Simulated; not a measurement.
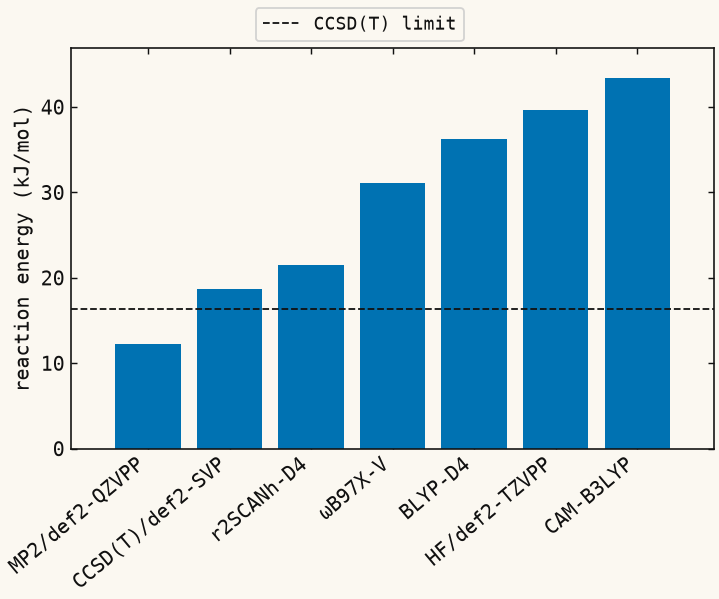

Electronic reaction energy of SiSbH₃F₂ ([F][Sb]([F])[SiH3]) + SiH₄ ([SiH4]) → Si₂SbH₆F ([F][Sb]([SiH3])[SiH3]) + HF (F) (SMILES in brackets) at several levels (functionals in def2-TZVPP unless a basis is named), isolated molecules at PBE0-D4 triple-zeta geometries, minima by their frequencies, no zero-point or thermal terms. The line is frozen-core CCSD(T) at the basis limit (MP2 extrapolated from triple and quadruple zeta, plus CCSD(T) less MP2 in a smaller set). No dispersion term is added to CAM-B3LYP. The distance of MP2/def2-QZVPP and CCSD(T)/def2-SVP to the limit includes basis error. Core potentials past Kr.

**What do zero-point energy and temperature add?**

Zero-point change 3.3 kJ/mol; at 298.15 K and 1 bar the CCSD(T) limit plus thermal terms gives an enthalpy of reaction of 22.6 and a free energy of 18.8 kJ/mol (harmonic PBE0-D4 modes, ideal gas).

**What range do the values span, the line included?**

From 12.3 kJ/mol (MP2/def2-QZVPP) to 43.4 kJ/mol (CAM-B3LYP).

Known limits of this run: outer-core shells are correlated without core-valence functions, which makes the correlated values less sure; spin-orbit coupling is left out, and with Sb it can shift these values.
